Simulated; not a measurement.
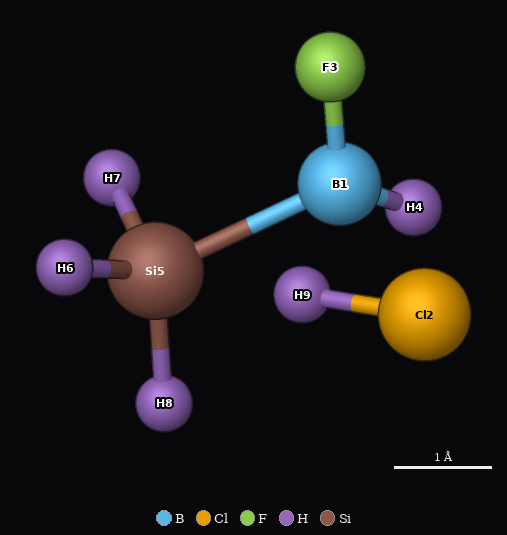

**Figure 1.** The structure as given in the input (ball-and-stick view, seen at a tilt; atoms are numbered from 1 in the order of the input).

# Molecular dynamics of BSiH$_{5}$ClF (part 1 of 3)

The run: molecular dynamics of BSiH$_{5}$ClF. Method and program: RKS PBE0-D4/6-31G*.

It belongs to a series of runs on one base structure; here: dynamics from the highest image of the converged band. Figures and captions count atoms from 1; the log counts them from 0 in places.

**The input**
```yaml
crystal:
  periodic: [false, false, false]
  atoms:
    - { symbol: B, position_ang: [0.197316, 0.337248, 0.150969] }
    - { symbol: Cl, position_ang: [-0.464397, -0.715727, 2.070228] }
    - { symbol: F, position_ang: [1.44788, -0.061111, -0.064354] }
    - { symbol: H, position_ang: [-0.709735, 0.019987, -0.556687] }
    - { symbol: Si, position_ang: [0.081714, 2.389235, 0.719353] }
    - { symbol: H, position_ang: [1.015261, 2.814733, 1.794854] }
    - { symbol: H, position_ang: [0.531552, 2.94022, -0.589373] }
    - { symbol: H, position_ang: [-1.302913, 2.834146, 1.02097] }
    - { symbol: H, position_ang: [-0.15418, 0.64807, 1.560739] }
basis:
  gaussian: { orbitals: "6-31G*" }
hamiltonian:
  xc: pbe0
  dispersion: d4
md:
  timestep: 0.5
  n_steps: 162
  ensemble: nve
  temperature: 300.0
  initial_velocities: maxwell_boltzmann
  seed: 4429
```

Launched with:
```bash
dft run input.yaml --threads 1 --pin off --max-ram 2048MiB --backend cpu --events-out ev --progress --plain --runs-dir out
```

**The program's output**
```
Engine: dft, aarch64-unknown-linux-gnu
Functional definition: PBE0
  parameter a = 0.25
  parameter kappa = 0.804
  parameter beta = 0.06672455060314922
  exchange = (1 - a)*pbe_x(kappa = kappa, mu = beta*pi^2/3) + a*exact_x
  correlation = pbe_c(beta = beta)
828 factors; integrals over basis functions are off by at most 6.7e-4 eV
mean field evaluation 1: about -23861.6814 eV, gradient 2.2e1 eV
mean field evaluation 2: about -23861.1204 eV, gradient 3.1e1 eV
mean field evaluation 4: about -23862.5430 eV, gradient 6.3e-1 eV
mean field evaluation 8: about -23862.5632 eV, gradient 7.9e-2 eV
mean field -23862.56322465 eV, -876.9330238796 hartree, gradient 6.9e-5 eV, S^2 0.000000; 0 other end points of the search recorded, 0 dependent functions left out
the calculation of the forces begins
reference -23862.56324866 eV, -876.9330247619 hartree; 25, 25 occupied and 53, 53 virtual orbitals, 828 factors
md step     0: t =     0.00 fs  T =   300.0 K  F+E_penalty+E_count = -23862.71444589 eV  E_kin = 0.271446 eV  conserved = -23862.44299990 eV  (24 SCF iters)
these checks for a lower state are left out or cut short: starts, cluster_reference, orbital_swaps, neighbouring_geometries, increment
828 factors; integrals over basis functions are off by at most 6.8e-4 eV
mean field evaluation 16: about -23862.5395 eV, gradient 8.5e-1 eV
mean field -23862.56212682 eV, -876.9329835350 hartree, gradient 7.6e-5 eV, S^2 0.000000; 0 other end points of the search recorded, 0 dependent functions left out
the calculation of the forces begins
reference -23862.56215086 eV, -876.9329844184 hartree; 25, 25 occupied and 53, 53 virtual orbitals, 828 factors
md step     1: t =     0.50 fs  T =   298.8 K  F+E_penalty+E_count = -23862.71334657 eV  E_kin = 0.270357 eV  conserved = -23862.44299001 eV  (25 SCF iters, 3 dispersion substeps)
[... from here on the SCF iterations and repeated set-up lines of each step are left out, up to the last step ...]
md step     2: t =     1.00 fs  T =   295.3 K  F+E_penalty+E_count = -23862.71017471 eV  E_kin = 0.267205 eV  conserved = -23862.44296981 eV  (25 SCF iters, 3 dispersion substeps)
md step     3: t =     1.50 fs  T =   289.9 K  F+E_penalty+E_count = -23862.70523298 eV  E_kin = 0.262292 eV  conserved = -23862.44294112 eV  (25 SCF iters, 3 dispersion substeps)
md step     4: t =     2.00 fs  T =   283.0 K  F+E_penalty+E_count = -23862.69896423 eV  E_kin = 0.256058 eV  conserved = -23862.44290654 eV  (25 SCF iters, 3 dispersion substeps)
md step     5: t =     2.50 fs  T =   275.2 K  F+E_penalty+E_count = -23862.69191439 eV  E_kin = 0.249045 eV  conserved = -23862.44286949 eV  (26 SCF iters, 3 dispersion substeps)
md step     6: t =     3.00 fs  T =   267.3 K  F+E_penalty+E_count = -23862.68469087 eV  E_kin = 0.241858 eV  conserved = -23862.44283306 eV  (26 SCF iters, 3 dispersion substeps)
md step     7: t =     3.50 fs  T =   259.8 K  F+E_penalty+E_count = -23862.67791558 eV  E_kin = 0.235115 eV  conserved = -23862.44280018 eV  (26 SCF iters, 3 dispersion substeps)
md step     8: t =     4.00 fs  T =   253.5 K  F+E_penalty+E_count = -23862.67216795 eV  E_kin = 0.229395 eV  conserved = -23862.44277289 eV  (26 SCF iters, 3 dispersion substeps)
md step     9: t =     4.50 fs  T =   248.9 K  F+E_penalty+E_count = -23862.66793451 eV  E_kin = 0.225182 eV  conserved = -23862.44275258 eV  (26 SCF iters, 3 dispersion substeps)
md step    10: t =     5.00 fs  T =   246.3 K  F+E_penalty+E_count = -23862.66558310 eV  E_kin = 0.222844 eV  conserved = -23862.44273942 eV  (26 SCF iters, 3 dispersion substeps)
md step    11: t =     5.50 fs  T =   246.0 K  F+E_penalty+E_count = -23862.66536378 eV  E_kin = 0.222630 eV  conserved = -23862.44273343 eV  (26 SCF iters, 3 dispersion substeps)
md step    12: t =     6.00 fs  T =   248.3 K  F+E_penalty+E_count = -23862.66741874 eV  E_kin = 0.224684 eV  conserved = -23862.44273455 eV  (26 SCF iters, 3 dispersion substeps)
md step    13: t =     6.50 fs  T =   253.1 K  F+E_penalty+E_count = -23862.67179007 eV  E_kin = 0.229047 eV  conserved = -23862.44274332 eV  (26 SCF iters, 3 dispersion substeps)
md step    14: t =     7.00 fs  T =   260.4 K  F+E_penalty+E_count = -23862.67841753 eV  E_kin = 0.235657 eV  conserved = -23862.44276084 eV  (29 SCF iters, 3 dispersion substeps)
md step    15: t =     7.50 fs  T =   270.0 K  F+E_penalty+E_count = -23862.68712485 eV  E_kin = 0.244335 eV  conserved = -23862.44278950 eV  (29 SCF iters, 3 dispersion substeps)
md step    16: t =     8.00 fs  T =   281.6 K  F+E_penalty+E_count = -23862.69759422 eV  E_kin = 0.254762 eV  conserved = -23862.44283200 eV  (29 SCF iters, 3 dispersion substeps)
md step    17: t =     8.50 fs  T =   294.5 K  F+E_penalty+E_count = -23862.70933661 eV  E_kin = 0.266446 eV  conserved = -23862.44289017 eV  (29 SCF iters, 3 dispersion substeps)
md step    18: t =     9.00 fs  T =   308.0 K  F+E_penalty+E_count = -23862.72167199 eV  E_kin = 0.278708 eV  conserved = -23862.44296402 eV  (25 SCF iters, 3 dispersion substeps)
md step    19: t =     9.50 fs  T =   321.3 K  F+E_penalty+E_count = -23862.73374074 eV  E_kin = 0.290691 eV  conserved = -23862.44304926 eV  (29 SCF iters, 3 dispersion substeps)
md step    20: t =    10.00 fs  T =   333.2 K  F+E_penalty+E_count = -23862.74457840 eV  E_kin = 0.301442 eV  conserved = -23862.44313599 eV  (29 SCF iters, 3 dispersion substeps)
md step    21: t =    10.50 fs  T =   342.7 K  F+E_penalty+E_count = -23862.75327830 eV  E_kin = 0.310073 eV  conserved = -23862.44320556 eV  (29 SCF iters, 3 dispersion substeps)
md step    22: t =    11.00 fs  T =   349.3 K  F+E_penalty+E_count = -23862.75926216 eV  E_kin = 0.316029 eV  conserved = -23862.44323351 eV  (28 SCF iters, 3 dispersion substeps)
md step    23: t =    11.50 fs  T =   353.0 K  F+E_penalty+E_count = -23862.76262671 eV  E_kin = 0.319430 eV  conserved = -23862.44319627 eV  (28 SCF iters, 3 dispersion substeps)
md step    24: t =    12.00 fs  T =   355.2 K  F+E_penalty+E_count = -23862.76446844 eV  E_kin = 0.321387 eV  conserved = -23862.44308131 eV  (28 SCF iters, 3 dispersion substeps)
md step    25: t =    12.50 fs  T =   358.2 K  F+E_penalty+E_count = -23862.76702387 eV  E_kin = 0.324123 eV  conserved = -23862.44290064 eV  (28 SCF iters, 3 dispersion substeps)
md step    26: t =    13.00 fs  T =   365.5 K  F+E_penalty+E_count = -23862.77343697 eV  E_kin = 0.330739 eV  conserved = -23862.44269798 eV  (28 SCF iters, 3 dispersion substeps)
md step    27: t =    13.50 fs  T =   380.8 K  F+E_penalty+E_count = -23862.78705911 eV  E_kin = 0.344517 eV  conserved = -23862.44254227 eV  (28 SCF iters, 3 dispersion substeps)
md step    28: t =    14.00 fs  T =   406.6 K  F+E_penalty+E_count = -23862.81040080 eV  E_kin = 0.367899 eV  conserved = -23862.44250206 eV  (28 SCF iters, 3 dispersion substeps)
md step    29: t =    14.50 fs  T =   443.7 K  F+E_penalty+E_count = -23862.84411675 eV  E_kin = 0.401505 eV  conserved = -23862.44261200 eV  (28 SCF iters, 3 dispersion substeps)
md step    30: t =    15.00 fs  T =   490.3 K  F+E_penalty+E_count = -23862.88651542 eV  E_kin = 0.443665 eV  conserved = -23862.44285033 eV  (28 SCF iters, 3 dispersion substeps)
md step    31: t =    15.50 fs  T =   542.4 K  F+E_penalty+E_count = -23862.93390981 eV  E_kin = 0.490765 eV  conserved = -23862.44314500 eV  (28 SCF iters, 3 dispersion substeps)
md step    32: t =    16.00 fs  T =   594.9 K  F+E_penalty+E_count = -23862.98172207 eV  E_kin = 0.538318 eV  conserved = -23862.44340440 eV  (28 SCF iters, 3 dispersion substeps)
md step    33: t =    16.50 fs  T =   643.6 K  F+E_penalty+E_count = -23863.02588549 eV  E_kin = 0.582330 eV  conserved = -23862.44355546 eV  (28 SCF iters, 3 dispersion substeps)
md step    34: t =    17.00 fs  T =   685.7 K  F+E_penalty+E_count = -23863.06397584 eV  E_kin = 0.620407 eV  conserved = -23862.44356876 eV  (28 SCF iters, 3 dispersion substeps)
md step    35: t =    17.50 fs  T =   720.8 K  F+E_penalty+E_count = -23863.09568674 eV  E_kin = 0.652224 eV  conserved = -23862.44346258 eV  (28 SCF iters, 3 dispersion substeps)
md step    36: t =    18.00 fs  T =   750.7 K  F+E_penalty+E_count = -23863.12258031 eV  E_kin = 0.679292 eV  conserved = -23862.44328801 eV  (25 SCF iters, 3 dispersion substeps)
md step    37: t =    18.50 fs  T =   778.3 K  F+E_penalty+E_count = -23863.14732177 eV  E_kin = 0.704216 eV  conserved = -23862.44310578 eV  (25 SCF iters, 3 dispersion substeps)
md step    38: t =    19.00 fs  T =   806.5 K  F+E_penalty+E_count = -23863.17274224 eV  E_kin = 0.729776 eV  conserved = -23862.44296577 eV  (25 SCF iters, 3 dispersion substeps)
md step    39: t =    19.50 fs  T =   837.9 K  F+E_penalty+E_count = -23863.20105673 eV  E_kin = 0.758163 eV  conserved = -23862.44289333 eV  (25 SCF iters, 3 dispersion substeps)
md step    40: t =    20.00 fs  T =   873.7 K  F+E_penalty+E_count = -23863.23344590 eV  E_kin = 0.790558 eV  conserved = -23862.44288792 eV  (25 SCF iters, 3 dispersion substeps)
md step    41: t =    20.50 fs  T =   914.1 K  F+E_penalty+E_count = -23863.27003469 eV  E_kin = 0.827104 eV  conserved = -23862.44293067 eV  (25 SCF iters, 3 dispersion substeps)
md step    42: t =    21.00 fs  T =   958.4 K  F+E_penalty+E_count = -23863.31016259 eV  E_kin = 0.867166 eV  conserved = -23862.44299696 eV  (25 SCF iters, 3 dispersion substeps)
md step    43: t =    21.50 fs  T =  1005.4 K  F+E_penalty+E_count = -23863.35277696 eV  E_kin = 0.909711 eV  conserved = -23862.44306604 eV  (25 SCF iters, 3 dispersion substeps)
md step    44: t =    22.00 fs  T =  1054.0 K  F+E_penalty+E_count = -23863.39677920 eV  E_kin = 0.953650 eV  conserved = -23862.44312909 eV  (25 SCF iters, 3 dispersion substeps)
md step    45: t =    22.50 fs  T =  1102.8 K  F+E_penalty+E_count = -23863.44099963 eV  E_kin = 0.997810 eV  conserved = -23862.44318962 eV  (25 SCF iters, 3 dispersion substeps)
md step    46: t =    23.00 fs  T =  1150.2 K  F+E_penalty+E_count = -23863.48395213 eV  E_kin = 1.040715 eV  conserved = -23862.44323751 eV  (25 SCF iters, 3 dispersion substeps)
md step    47: t =    23.50 fs  T =  1195.1 K  F+E_penalty+E_count = -23863.52460739 eV  E_kin = 1.081333 eV  conserved = -23862.44327450 eV  (25 SCF iters, 3 dispersion substeps)
md step    48: t =    24.00 fs  T =  1236.9 K  F+E_penalty+E_count = -23863.56244079 eV  E_kin = 1.119134 eV  conserved = -23862.44330646 eV  (25 SCF iters, 3 dispersion substeps)
md step    49: t =    24.50 fs  T =  1275.0 K  F+E_penalty+E_count = -23863.59698589 eV  E_kin = 1.153657 eV  conserved = -23862.44332848 eV  (25 SCF iters, 3 dispersion substeps)
md step    50: t =    25.00 fs  T =  1309.2 K  F+E_penalty+E_count = -23863.62792993 eV  E_kin = 1.184597 eV  conserved = -23862.44333288 eV  (25 SCF iters, 3 dispersion substeps)
md step    51: t =    25.50 fs  T =  1339.5 K  F+E_penalty+E_count = -23863.65528680 eV  E_kin = 1.211975 eV  conserved = -23862.44331197 eV  (25 SCF iters, 3 dispersion substeps)
md step    52: t =    26.00 fs  T =  1366.3 K  F+E_penalty+E_count = -23863.67950680 eV  E_kin = 1.236241 eV  conserved = -23862.44326566 eV  (25 SCF iters, 3 dispersion substeps)
md step    53: t =    26.50 fs  T =  1390.6 K  F+E_penalty+E_count = -23863.70146150 eV  E_kin = 1.258256 eV  conserved = -23862.44320502 eV  (28 SCF iters, 3 dispersion substeps)
md step    54: t =    27.00 fs  T =  1413.6 K  F+E_penalty+E_count = -23863.72225214 eV  E_kin = 1.279098 eV  conserved = -23862.44315448 eV  (28 SCF iters, 3 dispersion substeps)
md step    55: t =    27.50 fs  T =  1436.4 K  F+E_penalty+E_count = -23863.74283424 eV  E_kin = 1.299693 eV  conserved = -23862.44314164 eV  (28 SCF iters, 3 dispersion substeps)
md step    56: t =    28.00 fs  T =  1459.3 K  F+E_penalty+E_count = -23863.76357135 eV  E_kin = 1.320381 eV  conserved = -23862.44319048 eV  (24 SCF iters, 3 dispersion substeps)
md step    57: t =    28.50 fs  T =  1481.6 K  F+E_penalty+E_count = -23863.78387801 eV  E_kin = 1.340572 eV  conserved = -23862.44330635 eV  (28 SCF iters, 3 dispersion substeps)
md step    58: t =    29.00 fs  T =  1501.6 K  F+E_penalty+E_count = -23863.80213985 eV  E_kin = 1.358669 eV  conserved = -23862.44347131 eV  (28 SCF iters, 3 dispersion substeps)
md step    59: t =    29.50 fs  T =  1516.7 K  F+E_penalty+E_count = -23863.81598331 eV  E_kin = 1.372333 eV  conserved = -23862.44364992 eV  (28 SCF iters, 3 dispersion substeps)
md step    60: t =    30.00 fs  T =  1524.1 K  F+E_penalty+E_count = -23863.82281909 eV  E_kin = 1.379019 eV  conserved = -23862.44380022 eV  (28 SCF iters, 3 dispersion substeps)
md step    61: t =    30.50 fs  T =  1521.4 K  F+E_penalty+E_count = -23863.82047889 eV  E_kin = 1.376590 eV  conserved = -23862.44388913 eV  (28 SCF iters, 3 dispersion substeps)
md step    62: t =    31.00 fs  T =  1507.3 K  F+E_penalty+E_count = -23863.80773445 eV  E_kin = 1.363835 eV  conserved = -23862.44389918 eV  (27 SCF iters, 3 dispersion substeps)
md step    63: t =    31.50 fs  T =  1481.8 K  F+E_penalty+E_count = -23863.78457113 eV  E_kin = 1.340740 eV  conserved = -23862.44383109 eV  (28 SCF iters, 3 dispersion substeps)
md step    64: t =    32.00 fs  T =  1446.1 K  F+E_penalty+E_count = -23863.75218468 eV  E_kin = 1.308485 eV  conserved = -23862.44370017 eV  (28 SCF iters, 3 dispersion substeps)
md step    65: t =    32.50 fs  T =  1402.7 K  F+E_penalty+E_count = -23863.71275694 eV  E_kin = 1.269228 eV  conserved = -23862.44352873 eV  (28 SCF iters, 3 dispersion substeps)
md step    66: t =    33.00 fs  T =  1354.7 K  F+E_penalty+E_count = -23863.66910890 eV  E_kin = 1.225768 eV  conserved = -23862.44334056 eV  (28 SCF iters, 3 dispersion substeps)
md step    67: t =    33.50 fs  T =  1305.4 K  F+E_penalty+E_count = -23863.62432100 eV  E_kin = 1.181163 eV  conserved = -23862.44315767 eV  (28 SCF iters, 3 dispersion substeps)
md step    68: t =    34.00 fs  T =  1258.1 K  F+E_penalty+E_count = -23863.58138396 eV  E_kin = 1.138387 eV  conserved = -23862.44299721 eV  (28 SCF iters, 3 dispersion substeps)
md step    69: t =    34.50 fs  T =  1215.8 K  F+E_penalty+E_count = -23863.54291953 eV  E_kin = 1.100048 eV  conserved = -23862.44287135 eV  (28 SCF iters, 3 dispersion substeps)
md step    70: t =    35.00 fs  T =  1180.6 K  F+E_penalty+E_count = -23863.51098356 eV  E_kin = 1.068196 eV  conserved = -23862.44278734 eV  (28 SCF iters, 3 dispersion substeps)
md step    71: t =    35.50 fs  T =  1154.1 K  F+E_penalty+E_count = -23863.48695455 eV  E_kin = 1.044208 eV  conserved = -23862.44274693 eV  (28 SCF iters, 3 dispersion substeps)
md step    72: t =    36.00 fs  T =  1137.0 K  F+E_penalty+E_count = -23863.47150953 eV  E_kin = 1.028763 eV  conserved = -23862.44274633 eV  (28 SCF iters, 3 dispersion substeps)
md step    73: t =    36.50 fs  T =  1129.4 K  F+E_penalty+E_count = -23863.46468833 eV  E_kin = 1.021911 eV  conserved = -23862.44277734 eV  (27 SCF iters, 3 dispersion substeps)
```

Timing: the PBE0-D4/6-31G* dynamics run behind this (9 atoms in its input) took 8.1 min of wall time on one thread of Arm Neoverse V2, with a peak memory of 0.18 GiB. The host was shared, so the time is rough. The program was a development build.
